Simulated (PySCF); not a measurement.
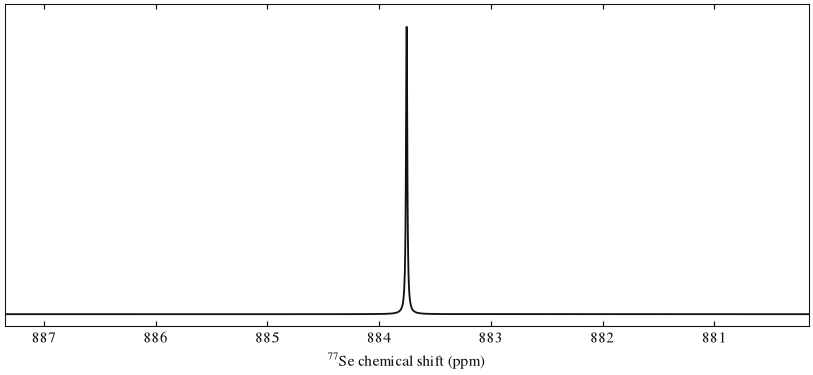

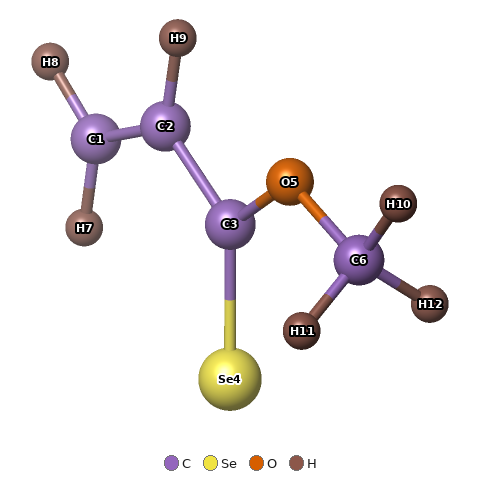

Spectrum and numbered structure of C₄H₆OSe, SMILES C=CC(=[Se])OC. GIAO shifts, mPW1PW91/pcSseg-2 in PySCF, at a PBE0-D3(BJ)/def2-SVP geometry (no frequency check), against Me₂Se for ⁷⁷Se computed at the same level. Gas phase, fully decoupled, line heights follow the number of nuclei, widths are arbitrary (no quadrupolar broadening); values of one conformer, averaged over methyl-type rotors and exact or near symmetry; other conformers aren't averaged in.

**Where does the ⁷⁷Se line lie?**

At 883.8 ppm (Se4).

Caveats: relativity, spin-orbit coupling included, is left out, which matters for Se nuclei and their neighbours.

Run time: the mPW1PW91/pcSseg-2 NMR shielding run behind this (12 atoms in its input) took 68 s of wall time on one thread (processor not recorded).
